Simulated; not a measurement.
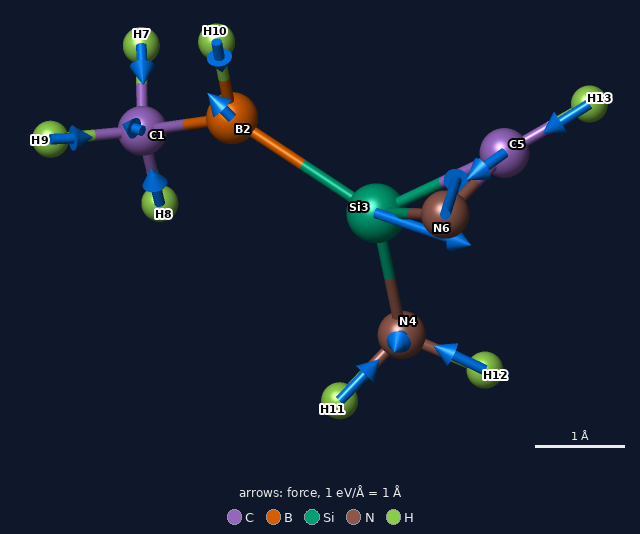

Starting geometry of C2H7BN2Si with the computed forces as blue arrows. Style: ball-and-stick. Shown at a tilt.

The start comes from PBE-D4/def2-SVP.

Theory: RKS PBE0-D4/def2-TZVP.

Input
```yaml
crystal:
  periodic: [false, false, false]
  atoms:
    - {symbol: C, position_ang: [-0.049974, -2.157619, 0.715397]}
    - {symbol: B, position_ang: [-0.094297, -0.634735, 1.075757]}
    - {symbol: Si, position_ang: [0.072167, 0.829232, -0.221367]}
    - {symbol: N, position_ang: [0.527105, 0.495351, -1.866582]}
    - {symbol: C, position_ang: [-0.709617, 2.459711, 0.112494]}
    - {symbol: N, position_ang: [0.503450, 2.542747, 0.485347]}
    - {symbol: H, position_ang: [-1.033297, -2.608866, 0.988148]}
    - {symbol: H, position_ang: [0.162855, -2.405980, -0.342186]}
    - {symbol: H, position_ang: [0.678979, -2.686695, 1.370420]}
    - {symbol: H, position_ang: [-0.288303, -0.289171, 2.230126]}
    - {symbol: H, position_ang: [1.411495, 0.007879, -2.035339]}
    - {symbol: H, position_ang: [0.368278, 1.200152, -2.590450]}
    - {symbol: H, position_ang: [-1.528541, 3.213294, 0.092935]}
basis:
  gaussian: {orbitals: def2-TZVP}
hamiltonian: {xc: pbe0, dispersion: d4}
relax: {f_tol: 0.005, max_steps: 150}
```

Run as
```bash
dft run in.yaml --threads 4 --pin off --events-out ev --progress --plain --max-ram 10444MiB
```

**What follows when this structure is relaxed?**

It isn't relaxed: the largest force vector, on N6, is 1.35 eV/Å. The final displacements have little in common with the starting forces (cosine between the two patterns 0.18). The atom that moves furthest after the best rigid fit is H9 (0.48 Å). By element the largest moves are H 0.48 Å, B 0.11 Å, N 0.10 Å, Si 0.06 Å, C 0.06 Å. Some distances before and after: Si3–N6 1.903 → 1.814 Å, Si3–C5 1.839 → 1.794 Å, Si3–N4 1.739 → 1.708 Å, C1–H7 1.116 → 1.094 Å. Among the angles between lasting bonds that change: B2–C1–H9 110.2° → 105.0°, B2–C1–H7 108.2° → 113.2°, Si3–C5–H13 155.5° → 160.2°. Among other motions, torsion angles change about C1–B2 by about 25°. The energy falls by 2.61 kcal/mol in 27 accepted moves (32 points after the start). Largest force component: 1.3 eV/Å at the start, 0.0018 eV/Å at the end. The line search rejected the trial steps at points 14, 16, 17, 20, 21 of the run, counted from 0. The forces were under the threshold at step 22 (counted from 0), but the run went on from there.

Time and hardware: the PBE0-D4/def2-TZVP relaxation behind this (13 atoms in its input) took 1.9 min of wall time on 4 threads of Arm Neoverse V2. The host was shared, and the program was a development build.
